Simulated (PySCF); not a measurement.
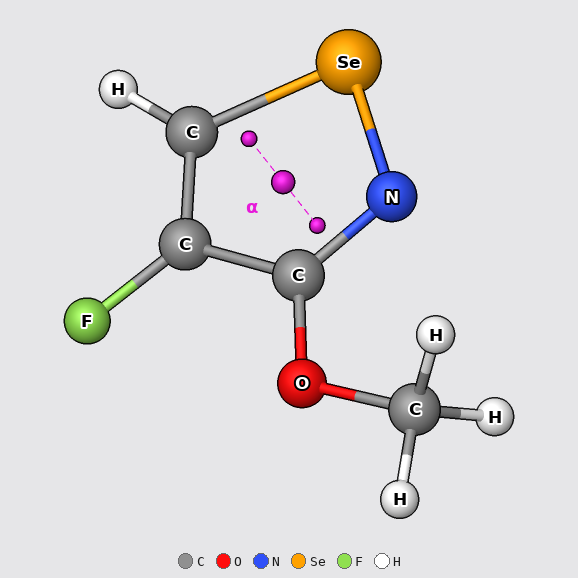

The small points mark where nucleus-independent chemical shifts (NICS) were computed: at the centre of each lettered ring and 1 Å above and below it. The computed structure is the end point of a PBE0-D3(BJ)/def2-SVP optimisation. No frequency run is at hand to confirm it as a minimum. Level of theory: GIAO WP04/pcSseg-1 NMR shielding, non-relativistic, gas phase (PySCF 2.14.0).

Give NICS(0), NICS(1) and the out-of-plane component NICS(1)zz for each ring (means of the two sides).

```csv
ring,members,NICS(0),NICS(1),NICS(1)zz
α,C3NSe,−13.2,−8.9,−18.4
```

Values in ppm.

Question: What do the values say about the ring currents?

Answer: Ring α: diatropic, as in an aromatic ring. NICS is one index among several.

Timing: the WP04/pcSseg-1 NMR shielding run behind this (12 atoms in its input) took 23 s of wall time on one thread (processor not recorded).
